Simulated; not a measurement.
## Atomic calculation, with input and output: Pa⁷⁴⁺

The protactinium ion Pa⁷⁴⁺ in the configuration [Ne] 3s2 3p5 (3p1/2: 2, 3p3/2: 3). Computed at this level: Dirac Kohn-Sham, PBE, spin-unpolarised, spherical densities, finite nucleus (the in-house radial solver).

**Results in brief**

- outcome: converged
- total energy: −20485.3707 hartree
- kinetic energy: 26126.8902 hartree
- electron–nucleus energy: −48218.8053 hartree
- Hartree energy: 1837.6485 hartree
- exchange–correlation energy: −231.104211 hartree
- radius at density 0.001 e/bohr³: 0.46 bohr
- SCF iterations: 13
- hardware: 1 CPU thread, shared host

**Input**
```
Z 91
configuration [Ne] 3s2 3p5 4s0 3d0
relativity Dirac
functional pbe,pbe
spin unpolarised
j_filling energy
nucleus finite rms 5.6995 fm
c 137.035999084
```

Energies in input and log are in hartree, lengths in bohr (the nuclear radius in fm).

**The program's output**
```
1s1/2   1   2.0000       -4379.65831456
2s1/2   1   2.0000       -1002.83506820
2p1/2   1   2.0000        -978.31593890
2p3/2   1   4.0000        -842.77259625
3s1/2   1   2.0000        -396.85150897
3p1/2   1   2.0000        -387.56812305
3p3/2   1   3.0000        -351.38585645
4s1/2   1   0.0000        -208.86599894
3d3/2   1   0.0000        -339.43986062
3d5/2   1   0.0000        -331.51118859
Etot -20485.370727265145
Ekin 26126.8902327011
Encl -48218.8052610756
Eh 1837.648512261473
Exc -231.10421115211824
err 4.4144840405011156e-09
it 13
```

**Orbitals**

| orbital | occupation | energy (eV) | ⟨r⟩ (bohr) | outer maximum (bohr) |
| --- | --- | --- | --- | --- |
| 1s | 2 | −119176.6 | 0.01388 | 0.00829 |
| 2s | 2 | −27288.5 | 0.05701 | 0.0492 |
| 2p1/2 | 2 | −26621.3 | 0.04619 | 0.0352 |
| 2p3/2 | 4 | −22933.0 | 0.05601 | 0.0438 |
| 3s | 2 | −10798.9 | 0.1407 | 0.134 |
| 3p1/2 | 2 | −10546.3 | 0.1312 | 0.124 |
| 3p3/2 | 3 | −9561.7 | 0.1461 | 0.139 |
| 3d3/2 | 0 | −9236.6 | 0.1243 | 0.105 |
| 3d5/2 | 0 | −9020.9 | 0.1288 | 0.109 |
| 4s | 0 | −5683.5 | 0.2661 | 0.269 |

**Slater integrals of the outer shells (hartree)**

```
       integral   value
F0(3p3/2,3p3/2)  6.1551
F2(3p3/2,3p3/2)  3.0360
F0(3p3/2,3p1/2)  6.4746
F2(3p3/2,3p1/2)  3.1142
G0(3p3/2,3p1/2)  5.9825
G2(3p3/2,3p1/2)  2.9927
F0(3p3/2,3s1/2)  6.2588
G1(3p3/2,3s1/2)  4.0108
F0(3p3/2,2p3/2)  8.1501
F2(3p3/2,2p3/2)  2.1776
G0(3p3/2,2p3/2)  0.8852
G2(3p3/2,2p3/2)  0.9692
F0(3p3/2,3d3/2)  6.5581
F2(3p3/2,3d3/2)  3.0464
G1(3p3/2,3d3/2)  3.0083
G3(3p3/2,3d3/2)  2.0527
F0(3p1/2,3p1/2)  6.8789
F2(3p1/2,3p1/2)  3.3283
F0(3p1/2,3s1/2)  6.6020
G1(3p1/2,3s1/2)  4.0064
```

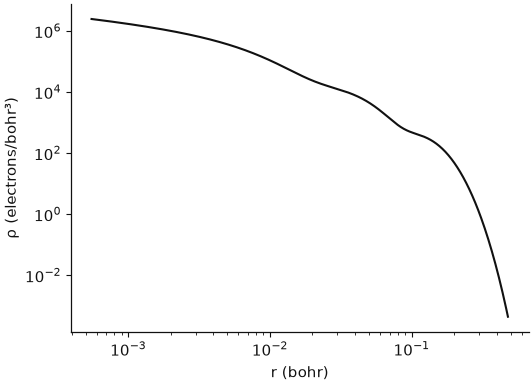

**Figure 1.** The electron density ρ(r) on a logarithmic scale. The density falls from 2.5×10⁶ electrons/bohr³ at the inner end (r = 0.00055 bohr) to 0.001 at r = 0.462 bohr, a common measure of the size of an atom or ion. The steps in the slope mark the shells; the radial density has its minima at 0.019 and 0.095 bohr.

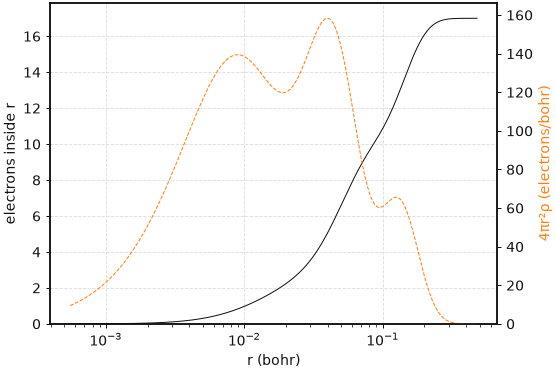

**Figure 2.** The number of electrons inside radius r (solid) and the radial density 4πr²ρ (dashed). The count levels off at 17 electrons. Half of them lie within 0.0658 bohr, 90 % within 0.175 bohr and 99 % within 0.255 bohr. The radial density has minima at 0.0189 and 0.0945 bohr, where the count stands at 2.1 and 10.5; these part the shells that the density resolves.

The run behind this took 0.07 s of wall time on one thread (processor not recorded).
